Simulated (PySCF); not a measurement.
```xyz
2

B     0.0000    0.0000   -1.6173
As    0.0000    0.0000    0.2377
```

The calculation used PBE0/pcseg-1, non-relativistic, at a bond length of 1.855 Å in PySCF.

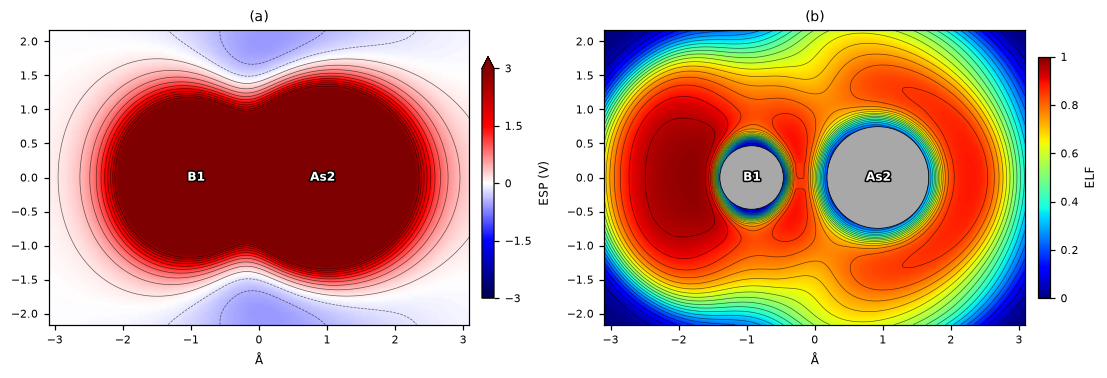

BAs (triplet). (a) molecular electrostatic potential; (b) ELF on a plane that holds the molecular axis. Grey discs cover the atomic cores in the ELF map.

Describe what can be read from this map.

The plane passes through B and As nuclei.
B–As (1.85 Å): the ELF peaks at about 0.85 between the atoms, as expected for localised, covalent bonding.
The ELF also peaks beside B1 and As2, away from the bonds: non-bonding electrons, paired or unpaired.
Outside the dense part of the molecule the potential is most negative (−0.6 V) near As2.
